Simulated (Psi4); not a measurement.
# doublet CH3F3Si+: levels of theory compared

Aim: a comparison of 3 runs (U-wB97M-V/6-31G*, U-wB97X/6-31G*, UM06-2X/6-31G*) of doublet CH3F3Si+. 

Program for the calculation: Psi4 1.11.

1 further run of the same task is left out (set aside as unsound or not needed).

## (1) The molecule

CH3F3Si+ has 8 atoms, charge +1, and is taken as a doublet. SMILES of the parent species: `C[Si](F)(F)F`. Geometry: relaxed at PBE0-D4/def2-TZVP. That shape belongs to the parent species and isn't relaxed for this state.

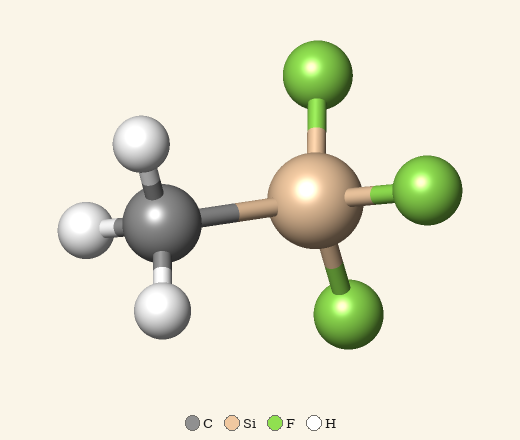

The structure, seen from a chosen angle (carbon grey, silicon light orange, fluorine green, hydrogen white).

## (2) A single-point energy at U-wB97M-V/6-31G(d) (spherical functions) (run 1)

File run.py:

```python
import psi4

psi4.set_memory(1600000000)
psi4.set_num_threads(1)
psi4.set_output_file('run.log', False)

molecule = psi4.geometry("""
1 2
C     -0.805300    -0.182700     0.524000
Si     0.702800     0.141500    -0.456400
F      1.973400    -0.547200     0.179200
F      0.569400    -0.403000    -1.932400
F      1.014000     1.686000    -0.557800
H     -1.002200    -1.255200     0.579500
H     -0.690300     0.199900     1.540100
H     -1.669800     0.303700     0.067900
units angstrom
symmetry c1
no_reorient
no_com
""")

psi4.set_options({
    'reference': 'uks',
    'puream': True,
    'e_convergence': 1e-09,
    'd_convergence': 1e-08,
    'scf_type': 'pk',
    'dft_radial_points': 99,
    'dft_spherical_points': 590,
    'maxiter': 100,
})

result, w = psi4.energy('wb97m-v/6-31G*', return_wfn=True)
print(f'total energy {result:.8f} hartree = {result * 27.211386:.5f} eV')
for k, v in sorted(psi4.core.scalar_variables().items()):
    print(f'{k:45s} {v:18.10f}')
```

The run is started by

```
$ python run.py
```

run.log:

```text
[...]
  Running in c1 symmetry.
[...]
  Nuclear repulsion =  263.834403530790382
[...]
  Multiplicity = 2
[...]
  Nalpha       = 25
  Nbeta        = 24
[...]
    Number of basis functions: 80
[...]
   @UKS iter   1:  -628.42892211545063   -2.82438e-01   6.20999e-03 DIIS/ADIIS
[...]
   @UKS iter  13:  -628.53248180131277   -5.68434e-12   7.53274e-09 DIIS
[...]
   @S^2 Observed:                7.537797507E-01
[...]
    Orbital Energies [Eh]
    ---------------------
    Alpha Occupied:
       1A    -66.799277     2A    -25.175222     3A    -25.175206
       4A    -25.175194     5A    -10.685940     6A     -5.823290
       7A     -4.139966     8A     -4.136629     9A     -4.136629
      10A     -1.598873    11A     -1.569963    12A     -1.569952
      13A     -1.166640    14A     -0.942810    15A     -0.867721
      16A     -0.867719    17A     -0.854023    18A     -0.826000
      19A     -0.825982    20A     -0.803214    21A     -0.803211
      22A     -0.773746    23A     -0.773742    24A     -0.770303
      25A     -0.758036
    Alpha Virtual:
[...]
  @UKS Final Energy:  -628.53248180131277
   => Energetics <=
    Nuclear Repulsion Energy =            263.8344035307903823
    One-Electron Energy =               -1384.4301025939575993
    Two-Electron Energy =                 535.4261141402082558
    DFT Exchange-Correlation Energy =     -43.5659059252020384
    Empirical Dispersion Energy =           0.0000000000000000
    VV10 Nonlocal Energy =                  0.2030090468481085
    Total Energy =                       -628.5324818013127697
[...]
 Multipole Moments:
 ------------------------------------------------------------------------------------
     Multipole            Electronic (a.u.)      Nuclear  (a.u.)        Total (a.u.)
 ------------------------------------------------------------------------------------
 L = 1.  Multiply by 2.5417464519 to convert [e a0] to [Debye]
 Dipole X            :        -64.4040438           63.6011894           -0.8028544
 Dipole Y            :        -12.9565379           12.7658559           -0.1906820
 Dipole Z            :         41.8269001          -41.3039329            0.5229672
 Magnitude           :                                                    0.9769491
[...]
```

The script printed:

```text
total energy -628.53248180 hartree = -17103.23998 eV
CURRENT ENERGY                                   -628.5324818013
CURRENT REFERENCE ENERGY                         -628.5324818013
DD SOLVATION ENERGY                                 0.0000000000
DFT FUNCTIONAL TOTAL ENERGY                      -628.5324818013
DFT TOTAL ENERGY                                 -628.5324818013
DFT VV10 ENERGY                                     0.2030090468
DFT XC ENERGY                                     -43.5659059252
GRID ELECTRONS ALPHA                               24.9999989664
GRID ELECTRONS BETA                                23.9999989870
GRID ELECTRONS TOTAL                               48.9999979535
NUCLEAR REPULSION ENERGY                          263.8344035308
ONE-ELECTRON ENERGY                             -1384.4301025940
PCM POLARIZATION ENERGY                             0.0000000000
PE ENERGY                                           0.0000000000
SCF ITERATION ENERGY                             -628.5324818013
SCF ITERATIONS                                     13.0000000000
SCF TOTAL ENERGY                                 -628.5324818013
TWO-ELECTRON ENERGY                               535.4261141402
XC GRID RADIAL POINTS                              99.0000000000
XC GRID SPHERICAL POINTS                          590.0000000000
XC GRID TOTAL POINTS                           444840.0000000000
```

It took 2.7 min on 1 thread of Intel Xeon at 2.70GHz, shared host; peak memory 1.1 GiB.

## (3) Energy and gradient at U-wB97X/6-31G(d) (spherical functions) (run 2)

File job.json:

```json
{
  "schema_name": "qcschema_input",
  "schema_version": 1,
  "molecule": {
    "schema_name": "qcschema_molecule",
    "schema_version": 2,
    "symbols": ["C", "Si", "F", "F", "F", "H", "H", "H"],
    "geometry": [-1.52179645, -0.34525296, 0.99021649, 1.32809952, 0.26739625, -0.862471, 3.72918553, -1.03405814, 0.33863892, 1.07601006, -0.76155963, -3.65170676, 1.91618229, 3.18607825, -1.05408923, -1.89388352, -2.37198423, 1.09509629, -1.30447794, 0.37775625, 2.9103672, -3.15546468, 0.57390982, 0.1283124],
    "molecular_charge": 1,
    "molecular_multiplicity": 2,
    "fix_symmetry": "c1",
    "fix_com": true,
    "fix_orientation": true
  },
  "driver": "gradient",
  "model": {
    "method": "wb97x",
    "basis": "6-31G*"
  },
  "keywords": {
    "reference": "uks",
    "puream": true,
    "e_convergence": 1e-09,
    "d_convergence": 1e-08,
    "scf_type": "pk",
    "dft_radial_points": 99,
    "dft_spherical_points": 590,
    "maxiter": 100,
    "scf_properties": ["MAYER_INDICES", "QUADRUPOLE", "MULLIKEN_CHARGES"]
  }
}
```

The run is started by

```
$ psi4 --qcschema job.json -n 1 --memory 1600MB
```

stdout:

```text
[...]
  Running in c1 symmetry.
[...]
  Nuclear repulsion =  263.834403678802005
[...]
  Multiplicity = 2
[...]
  Nalpha       = 25
  Nbeta        = 24
[...]
    Number of basis functions: 80
[...]
   @UKS iter   1:  -628.45296939082243   -2.91437e-01   6.46506e-03 ADIIS/DIIS
[...]
   @UKS iter  13:  -628.56194461950020   -1.01181e-11   9.68045e-09 DIIS
[...]
   @S^2 Observed:                7.547452331E-01
[...]
  @UKS Final Energy:  -628.56194461950020
   => Energetics <=
    Nuclear Repulsion Energy =            263.8344036788020048
    One-Electron Energy =               -1384.5734791526392655
    Two-Electron Energy =                 535.2046120524348680
    DFT Exchange-Correlation Energy =     -43.0274811980979024
    Empirical Dispersion Energy =           0.0000000000000000
    VV10 Nonlocal Energy =                  0.0000000000000000
    Total Energy =                       -628.5619446195001956
[...]
 Multipole Moments:
 ------------------------------------------------------------------------------------
     Multipole            Electronic (a.u.)      Nuclear  (a.u.)        Total (a.u.)
 ------------------------------------------------------------------------------------
 L = 1.  Multiply by 2.5417464519 to convert [e a0] to [Debye]
 Dipole X            :        -64.4567334           63.6011894           -0.8555441
 Dipole Y            :        -12.9678647           12.7658559           -0.2020088
 Dipole Z            :         41.8611762          -41.3039328            0.5572434
 Magnitude           :                                                    1.0408090
 L = 2.  Multiply by 1.3450342976 to convert [e a0^2] to [Debye ang]
 Quadrupole XX       :       -241.8599740          222.4618705          -19.3981034
 Quadrupole XY       :        -22.5064982           23.1779632            0.6714649
[...]
  -Total Gradient:
     Atom            X                  Y                   Z
    ------   -----------------  -----------------  -----------------
       1        0.089965571170     0.019378738452    -0.058516615354
       2       -0.099521513529    -0.021378471340     0.064724528162
       3        0.016766661087     0.004339577612    -0.012049135632
       4        0.017840915951     0.004217070112    -0.010460083035
       5        0.017567435843     0.002675018099    -0.011460434547
       6       -0.015856182297     0.011391750452     0.011357982966
       7       -0.020347675518    -0.009540297523    -0.002460909355
       8       -0.006238619955    -0.011023386619     0.018733657633
[...]
```

The result, in JSON:

```text
{
 "driver": "gradient",
 "model": {
  "method": "wb97x",
  "basis": "6-31G*"
 },
 "success": true,
 "return_result": [0.0899655711700918, 0.019378738452137154, -0.05851661535411646, -0.09952151352935497, -0.021378471340353963, 0.06472452816241052, 0.01676666108734695, 0.004339577611597881, -0.012049135632237432, 0.01784091595103745, 0.004217070112347759, -0.010460083035134682, 0.017567435843473804, 0.0026750180985473937, -0.01146043454682348, -0.01585618229749432, 0.011391750452396904, 0.011357982966326688, -0.020347675518409093, -0.009540297523150186, -0.002460909355258778, -0.006238619954792357, -0.011023386618564668, 0.01873365763328439],
 "properties": {
  "calcinfo_nbasis": 80,
  "calcinfo_nmo": 80,
  "calcinfo_nalpha": 25,
  "calcinfo_nbeta": 24,
  "calcinfo_natom": 8,
  "nuclear_repulsion_energy": 263.834403678802,
  "return_energy": -628.5619446195002,
  "return_gradient": [0.0899655711700918, 0.019378738452137154, -0.05851661535411646, -0.09952151352935497, -0.021378471340353963, 0.06472452816241052, 0.01676666108734695, 0.004339577611597881, -0.012049135632237432, 0.01784091595103745, 0.004217070112347759, -0.010460083035134682, 0.017567435843473804, 0.0026750180985473937, -0.01146043454682348, -0.01585618229749432, 0.011391750452396904, 0.011357982966326688, -0.020347675518409093, -0.009540297523150186, -0.002460909355258778, -0.006238619954792357, -0.011023386618564668, 0.01873365763328439],
  "scf_one_electron_energy": -1384.5734791526393,
  "scf_two_electron_energy": 535.2046120524349,
  "scf_xc_energy": -43.0274811980979,
  "scf_dipole_moment": [-0.8555440776970116, -0.20200875531892848, 0.5572434346107684],
  "scf_total_energy": -628.5619446195002,
  "scf_total_gradient": [0.0899655711700918, 0.019378738452137154, -0.05851661535411646, -0.09952151352935497, -0.021378471340353963, 0.06472452816241052, 0.01676666108734695, 0.004339577611597881, -0.012049135632237432, 0.01784091595103745, 0.004217070112347759, -0.010460083035134682, 0.017567435843473804, 0.0026750180985473937, -0.01146043454682348, -0.01585618229749432, 0.011391750452396904, 0.011357982966326688, -0.020347675518409093, -0.009540297523150186, -0.002460909355258778, -0.006238619954792357, -0.011023386618564668, 0.01873365763328439],
  "scf_iterations": 13
 }
}
```

It took 36 s on 1 thread of Intel Xeon at 2.70GHz, shared host; peak memory 1.2 GiB.

## (4) Energy and forces at UM06-2X/6-31G(d) (spherical functions) (run 3)

File ch3f3si.inp:

```
memory 1.6 GB

molecule {
  1 2
  C
  Si 1 1.827746
  F 2 1.578835 1 111.75967
  F 2 1.578877 3 107.09199 1 -122.69471
  F 2 1.578799 3 107.09501 4 -114.60457
  H 1 1.091836 2 110.50576 5 179.89983
  H 1 1.091818 6 108.41558 2 -121.23316
  H 1 1.091775 7 108.42554 6 117.51919
  symmetry c1
}

set basis 6-31G*
set reference uks
set puream true
set e_convergence 1e-09
set d_convergence 1e-08
set scf_type pk
set dft_radial_points 99
set dft_spherical_points 590
set maxiter 100

E, wfn = gradient('m06-2x', return_wfn=True)
oeprop(wfn, 'MAYER_INDICES', 'DIPOLE', 'WIBERG_LOWDIN_INDICES', title='M06-2X')
```

The run is started by

```
$ psi4 -n 1 ch3f3si.inp ch3f3si.out
```

ch3f3si.out:

```text
[...]
  Running in c1 symmetry.
[...]
  Nuclear repulsion =  263.834405168248566
[...]
  Multiplicity = 2
[...]
  Nalpha       = 25
  Nbeta        = 24
[...]
    Number of basis functions: 80
[...]
   @UKS iter   1:  -628.40677201029393   -2.18050e-01   5.73278e-03 DIIS/ADIIS
[...]
   @UKS iter  13:  -628.49268931184872   -4.77485e-12   3.58563e-09 DIIS
[...]
   @S^2 Observed:                7.545341874E-01
[...]
  @UKS Final Energy:  -628.49268931184872
   => Energetics <=
    Nuclear Repulsion Energy =            263.8344051682485656
    One-Electron Energy =               -1384.5147344484685163
    Two-Electron Energy =                 520.1473264310296827
    DFT Exchange-Correlation Energy =     -27.9596864626584853
    Empirical Dispersion Energy =           0.0000000000000000
    VV10 Nonlocal Energy =                  0.0000000000000000
    Total Energy =                       -628.4926893118487214
[...]
  -Total Gradient:
     Atom            X                  Y                   Z
    ------   -----------------  -----------------  -----------------
       1       -0.000016510722     0.000035015209     0.107729171226
       2       -0.000039168472    -0.000005394585    -0.123034631724
       3       -0.000022391085    -0.003012923660     0.022857814569
       4        0.002628063525     0.001556620001     0.022946293771
       5       -0.002701516730     0.001560860796     0.022838427937
       6       -0.014023298591     0.008058501967    -0.017849242643
       7        0.014030444987     0.008102264862    -0.017852733195
       8        0.000016211986    -0.016226264410    -0.017854890697
[...]
 Multipole Moments:
 ------------------------------------------------------------------------------------
     Multipole            Electronic (a.u.)      Nuclear  (a.u.)        Total (a.u.)
 ------------------------------------------------------------------------------------
 L = 1.  Multiply by 2.5417464519 to convert [e a0] to [Debye]
 Dipole X            :          0.0000974           -0.0002503           -0.0001529
 Dipole Y            :          0.0001321           -0.0002747           -0.0001426
 Dipole Z            :          5.0855872           -7.8720238           -2.7864366
 Magnitude           :                                                    2.7864366
[...]
```

Wall time 62 s (1 thread of Intel Xeon at 2.70GHz, shared host); peak memory 1 GiB.

## (5) All runs side by side

```tsv
run	level	task	energy (Eh)	HOMO energy (eV)	LUMO energy (eV)	⟨S²⟩	wall time
1	U-wB97M-V/6-31G* (spherical functions)	energy	-628.532482	-20.51	-13.38	0.754	2.7 min
2	U-wB97X/6-31G* (spherical functions)	gradient	-628.561945	-20.49	-13.14	0.755	36 s
3	UM06-2X/6-31G* (spherical functions)	gradient	-628.492689	-20.13	-14.74	0.755	62 s
```

## (6) Results

| quantity | value |
| --- | --- |
| run 3: total energy | -628.49269 Eh |
| run 3: HOMO energy (highest over α and β) | -20.13 eV |
| run 3: LUMO energy (lowest over α and β) | -14.74 eV |
| run 3: ⟨S²⟩ | 0.755 |
| run 3: largest force on an atom | 6.327 eV/Å |

**Reading.** Totals of different functionals can't be ranked against each other. All runs together took 4.3 min, the longest 2.7 min.
